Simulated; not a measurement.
**Run report: Si$_{2}$H$_{4}$F, geometry relaxation**

Si$_{2}$H$_{4}$F, multiplicity 2, SMILES F[SiH][SiH3], computed with UKS PBE0-D4/def2-SVP.

Figures and captions count atoms from 1; the log counts them from 0 in places.

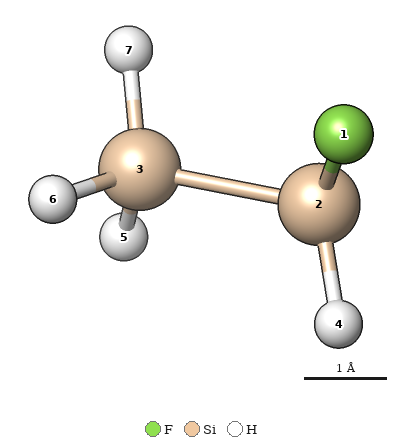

Figure 1. The input geometry (ball-and-stick view, seen at an oblique angle; atoms are numbered from 1 in the order of the input).

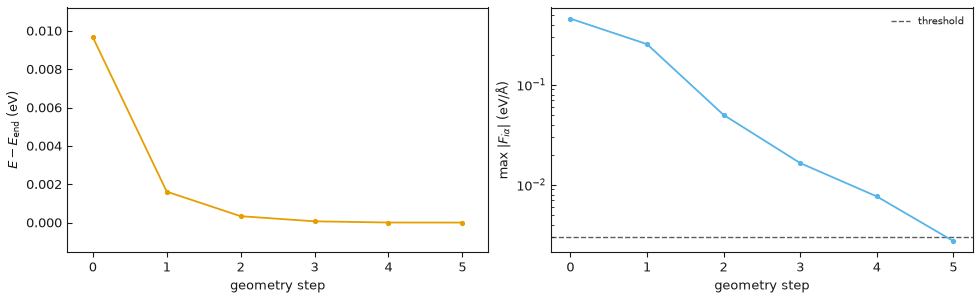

Figure 2. Progress of the relaxation, step by step (the first geometry is step 0 here and step 1 in the log).

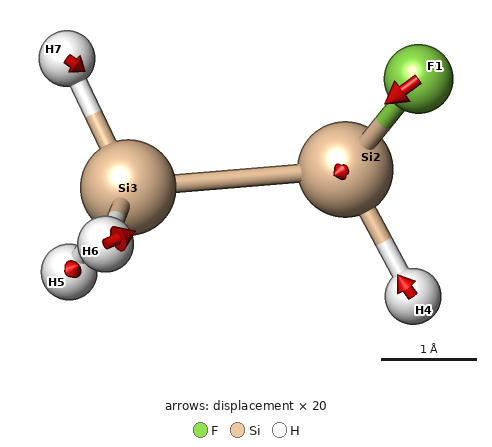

Figure 3. The starting structure with the displacements as red arrows, magnified 20 times (ball-and-stick view, seen at a tilt). The two geometries are laid on each other by the best rigid fit. The atom that moves furthest after the best rigid fit is F1 (0.023 Å). Largest moves by element: F 0.023 Å, H 0.020 Å, Si 0.009 Å. Among the contacts that change: F1–Si2 1.652 → 1.636 Å, Si2–H4 1.515 → 1.501 Å, Si3–H7 1.504 → 1.493 Å, Si2–Si3 2.356 → 2.345 Å. After 5 geometry steps the energy has fallen by 0.010 eV. The largest force component goes from 0.46 to 0.0027 eV/Å. (Atoms are counted from 1 in the order of the input.)

These pictures come from the run below.

### Input
```yaml
crystal:
  periodic: [false, false, false]
  atoms:
    - { symbol: F, position_ang: [-0.422552, -2.026405, 1.307284] }
    - { symbol: Si, position_ang: [-0.281481, -1.378276, -0.205644] }
    - { symbol: Si, position_ang: [0.466399, 0.851295, -0.069489] }
    - { symbol: H, position_ang: [-1.633132, -1.505963, -0.877048] }
    - { symbol: H, position_ang: [0.55458, 1.366607, -1.481668] }
    - { symbol: H, position_ang: [-0.456704, 1.739551, 0.725806] }
    - { symbol: H, position_ang: [1.834191, 0.885092, 0.55506] }
magnetization:
  spin_polarized: true
  initial_magnetization: 1
basis:
  gaussian: { orbitals: def2-SVP }
hamiltonian:
  xc: pbe0
  dispersion: d4
output:
  forces: true
relax:
  f_tol: 0.003
  max_steps: 120
```

Command:
```bash
dft run input.yaml --threads 1 --pin off --max-ram 2560MiB --backend cpu --events-out ev --progress --plain --runs-dir out
```

### What the program printed
```
The last accepted step is kept in [file] (removed where the run ends without a failure and the disk answers)
Engine: dft, aarch64-unknown-linux-gnu
Functional definition: PBE0
  parameter a = 0.25
  parameter kappa = 0.804
  parameter beta = 0.06672455060314922
  exchange = (1 - a)*pbe_x(kappa = kappa, mu = beta*pi^2/3) + a*exact_x
  correlation = pbe_c(beta = beta)
703 factors; integrals over basis functions are off by at most 2.9e-4 eV
mean field evaluation 1: about -18519.1058 eV, gradient 2.0e1 eV
mean field evaluation 2: about -18516.9662 eV, gradient 3.4e1 eV
mean field evaluation 4: about -18520.5168 eV, gradient 6.1e-1 eV
mean field evaluation 8: about -18520.5222 eV, gradient 1.1e-2 eV
mean field -18520.52220463 eV, -680.6166373595 hartree, gradient 7.6e-5 eV, S^2 0.752614; 0 other end points of the search recorded, 0 dependent functions left out
the calculation of the forces begins
reference -18520.52222946 eV, -680.6166382717 hartree; 21, 20 occupied and 49, 50 virtual orbitals, 703 factors
relax step   1: F+E_penalty+E_count = -18520.63028511 eV  Δ(F+E_penalty+E_count) = +0.000e0 eV  max|allowed force component| = 4.596e-1 eV/Å  Δτ_max = 0.0000 Å  (26 SCF iters, accepted)
these checks for a lower state are left out or cut short: starts, cluster_reference, orbital_swaps, neighbouring_geometries, increment
703 factors; integrals over basis functions are off by at most 2.9e-4 eV
mean field evaluation 16: about -18520.5260 eV, gradient 5.4e-1 eV
mean field -18520.52993865 eV, -680.6169215792 hartree, gradient 5.4e-5 eV, S^2 0.752612; 0 other end points of the search recorded, 0 dependent functions left out
the calculation of the forces begins
reference -18520.52996342 eV, -680.6169224898 hartree; 21, 20 occupied and 49, 50 virtual orbitals, 703 factors
relax step   2: F+E_penalty+E_count = -18520.63834124 eV  Δ(F+E_penalty+E_count) = -8.056e-3 eV  max|allowed force component| = 2.556e-1 eV/Å  Δτ_max = 0.0212 Å  (27 SCF iters, accepted)
these checks for a lower state are left out or cut short: starts, cluster_reference, orbital_swaps, neighbouring_geometries, increment
703 factors; integrals over basis functions are off by at most 2.8e-4 eV
mean field -18520.53124435 eV, -680.6169695628 hartree, gradient 5.2e-5 eV, S^2 0.752613; 0 other end points of the search recorded, 0 dependent functions left out
the calculation of the forces begins
reference -18520.53126914 eV, -680.6169704741 hartree; 21, 20 occupied and 49, 50 virtual orbitals, 703 factors
relax step   3: F+E_penalty+E_count = -18520.63962240 eV  Δ(F+E_penalty+E_count) = -1.281e-3 eV  max|allowed force component| = 5.009e-2 eV/Å  Δτ_max = 0.0106 Å  (27 SCF iters, accepted)
these checks for a lower state are left out or cut short: starts, cluster_reference, orbital_swaps, neighbouring_geometries, increment
703 factors; integrals over basis functions are off by at most 2.9e-4 eV
mean field -18520.53141469 eV, -680.6169758230 hartree, gradient 5.2e-5 eV, S^2 0.752609; 0 other end points of the search recorded, 0 dependent functions left out
the calculation of the forces begins
reference -18520.53143949 eV, -680.6169767343 hartree; 21, 20 occupied and 49, 50 virtual orbitals, 703 factors
relax step   4: F+E_penalty+E_count = -18520.63988925 eV  Δ(F+E_penalty+E_count) = -2.669e-4 eV  max|allowed force component| = 1.651e-2 eV/Å  Δτ_max = 0.0143 Å  (26 SCF iters, accepted)
these checks for a lower state are left out or cut short: starts, cluster_reference, orbital_swaps, neighbouring_geometries, increment
703 factors; integrals over basis functions are off by at most 2.9e-4 eV
mean field evaluation 32: about -18520.5314 eV, gradient 1.4e-1 eV
mean field -18520.53151722 eV, -680.6169795906 hartree, gradient 1.0e-5 eV, S^2 0.752611; 0 other end points of the search recorded, 0 dependent functions left out
the calculation of the forces begins
reference -18520.53154202 eV, -680.6169805021 hartree; 21, 20 occupied and 49, 50 virtual orbitals, 703 factors
relax step   5: F+E_penalty+E_count = -18520.63995159 eV  Δ(F+E_penalty+E_count) = -6.234e-5 eV  max|allowed force component| = 7.658e-3 eV/Å  Δτ_max = 0.0045 Å  (24 SCF iters, accepted)
these checks for a lower state are left out or cut short: starts, cluster_reference, orbital_swaps, neighbouring_geometries, increment
703 factors; integrals over basis functions are off by at most 2.9e-4 eV
mean field -18520.53152248 eV, -680.6169797840 hartree, gradient 1.0e-5 eV, S^2 0.752611; 0 other end points of the search recorded, 0 dependent functions left out
the calculation of the forces begins
reference -18520.53154728 eV, -680.6169806955 hartree; 21, 20 occupied and 49, 50 virtual orbitals, 703 factors
relax step   6: F+E_penalty+E_count = -18520.63995378 eV  Δ(F+E_penalty+E_count) = -2.188e-6 eV  max|allowed force component| = 2.737e-3 eV/Å  Δτ_max = 0.0003 Å  (20 SCF iters, accepted)
703 factors; integrals over basis functions are off by at most 2.9e-4 eV
mean field -18520.53152248 eV, -680.6169797840 hartree, gradient 1.0e-5 eV, S^2 0.752611; 1 other end points of the search recorded, 0 dependent functions left out
the calculation of the forces begins
reference -18520.53154728 eV, -680.6169806955 hartree; 21, 20 occupied and 49, 50 virtual orbitals, 703 factors
Total energy: -18520.63997858 eV, -680.6209654722 hartree
Atom 0 at    -0.423437    -2.005756     1.297538 Å, force     0.000560     0.000679    -0.001522 eV/Å
Atom 1 at    -0.283114    -1.369774    -0.203339 Å, force    -0.001035    -0.000456     0.002737 eV/Å
Atom 2 at     0.467485     0.848208    -0.070829 Å, force     0.000030     0.000240     0.000603 eV/Å
Atom 3 at    -1.620878    -1.502380    -0.869944 Å, force     0.000636    -0.000028    -0.001533 eV/Å
Atom 4 at     0.551355     1.363703    -1.472150 Å, force    -0.000626    -0.000619    -0.000215 eV/Å
Atom 5 at    -0.455065     1.719562     0.722717 Å, force     0.000089     0.000450     0.000365 eV/Å
Atom 6 at     1.824956     0.878339     0.550308 Å, force     0.000346    -0.000265    -0.000434 eV/Å
Dipole moment:     0.036610     0.148547    -0.239525 e Å
```

### Trajectory as extended XYZ (Å, eV, eV/Å), 6 frames, from step=1 to step=6
```
7
Properties=species:S:1:pos:R:3:forces:R:3 step=1 energy=-18520.63028
F    -0.4226   -2.0264    1.3073    0.0381   0.2034  -0.4596
Si   -0.2815   -1.3783   -0.2056   -0.2219  -0.1038   0.3515
Si    0.4664    0.8513   -0.0695    0.0607   0.1046   0.0141
H    -1.6331   -1.5060   -0.8770    0.2080   0.0103   0.1110
H     0.5546    1.3666   -1.4817   -0.0165  -0.0684   0.1676
H    -0.4567    1.7396    0.7258    0.1066  -0.1335  -0.1041
H     1.8342    0.8851    0.5551   -0.1751  -0.0126  -0.0805
7
Properties=species:S:1:pos:R:3:forces:R:3 step=2 energy=-18520.63834
F    -0.4220   -2.0059    1.3018    0.0226   0.0997  -0.2555
Si   -0.2822   -1.3689   -0.2085   -0.0695  -0.1042   0.2494
Si    0.4687    0.8490   -0.0689    0.0059   0.0234  -0.0170
H    -1.6249   -1.5023   -0.8723    0.0515   0.0075   0.0214
H     0.5510    1.3604   -1.4742    0.0008  -0.0013   0.0413
H    -0.4582    1.7200    0.7244    0.0316  -0.0243  -0.0224
H     1.8289    0.8796    0.5520   -0.0430  -0.0008  -0.0171
7
Properties=species:S:1:pos:R:3:forces:R:3 step=3 energy=-18520.63962
F    -0.4252   -2.0151    1.2977    0.0136   0.0414  -0.0413
Si   -0.2830   -1.3677   -0.1997   -0.0027  -0.0501   0.0238
Si    0.4678    0.8493   -0.0730   -0.0034  -0.0022   0.0213
H    -1.6196   -1.4994   -0.8663   -0.0128   0.0005  -0.0103
H     0.5537    1.3672   -1.4727   -0.0044  -0.0105  -0.0124
H    -0.4561    1.7189    0.7191   -0.0075   0.0167   0.0110
H     1.8236    0.8786    0.5493    0.0172   0.0042   0.0079
7
Properties=species:S:1:pos:R:3:forces:R:3 step=4 energy=-18520.63989
F    -0.4233   -2.0009    1.2976   -0.0008  -0.0159   0.0142
Si   -0.2822   -1.3709   -0.2052    0.0033   0.0165   0.0043
Si    0.4671    0.8470   -0.0706    0.0018  -0.0009  -0.0078
H    -1.6202   -1.5022   -0.8701   -0.0088  -0.0045  -0.0097
H     0.5503    1.3633   -1.4712    0.0020   0.0049  -0.0079
H    -0.4544    1.7183    0.7234   -0.0073   0.0005   0.0046
H     1.8241    0.8773    0.5504    0.0096  -0.0006   0.0024
7
Properties=species:S:1:pos:R:3:forces:R:3 step=5 energy=-18520.63995
F    -0.4234   -2.0054    1.2976    0.0014   0.0014  -0.0047
Si   -0.2830   -1.3699   -0.2036   -0.0015  -0.0014   0.0077
Si    0.4675    0.8481   -0.0709    0.0004   0.0002  -0.0002
H    -1.6209   -1.5023   -0.8697   -0.0004  -0.0004  -0.0029
H     0.5514    1.3638   -1.4721   -0.0005  -0.0004  -0.0012
H    -0.4551    1.7193    0.7226   -0.0010   0.0009   0.0012
H     1.8248    0.8783    0.5503    0.0017  -0.0004   0.0001
7
Properties=species:S:1:pos:R:3:forces:R:3 step=6 energy=-18520.63995
F    -0.4234   -2.0058    1.2975    0.0006   0.0007  -0.0015
Si   -0.2831   -1.3698   -0.2033   -0.0010  -0.0005   0.0027
Si    0.4675    0.8482   -0.0708    0.0000   0.0002   0.0006
H    -1.6209   -1.5024   -0.8699    0.0006   0.0000  -0.0015
H     0.5514    1.3637   -1.4722   -0.0006  -0.0006  -0.0002
H    -0.4551    1.7196    0.7227    0.0001   0.0004   0.0004
H     1.8250    0.8783    0.5503    0.0003  -0.0003  -0.0004
```

### Results in brief

| quantity | value |
| --- | --- |
| outcome | converged |
| total energy | −18520.6400 eV |
| mean-field energy | −18520.5315 eV |
| ⟨S²⟩ | 0.753 |
| largest force (length of the vector) at the end | 0.003 eV/Å |
| hardware | 1 thread of Arm Neoverse V2, 112 GiB of memory available, shared host |
| wall time | 20 s |
| peak memory | 0.17 GiB |
